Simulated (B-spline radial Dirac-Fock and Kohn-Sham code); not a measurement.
Curium (Z = 96). The calculation used a Dirac–Hartree–Slater potential of the neutral atom, no hole, surface-current nucleus (a B-spline radial atomic code).

What should this plot look like? Internal conversion coefficients by shell for magnetic multipoles at a transition energy of 265 keV (K and L shells).

The shells shown sum to 1.93 (M1), 6.25 (M2), 18.0 (M3), 66.1 (M4), 301 (M5). The largest bar is K for M1, K for M2, K for M3, L3 for M4, L3 for M5.

The computed plot:

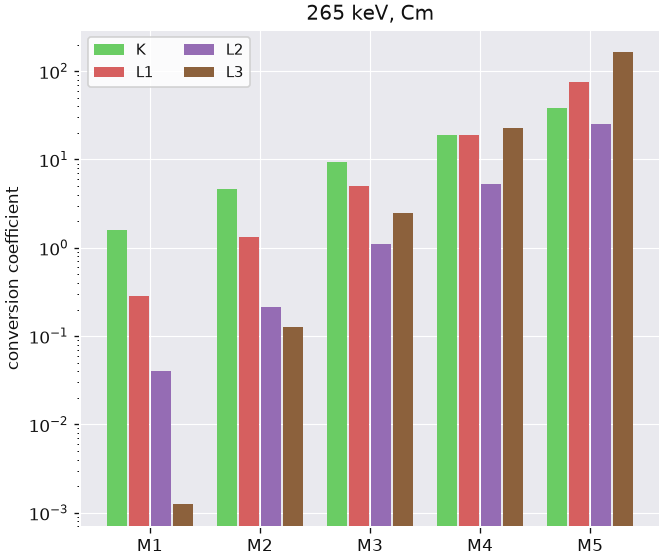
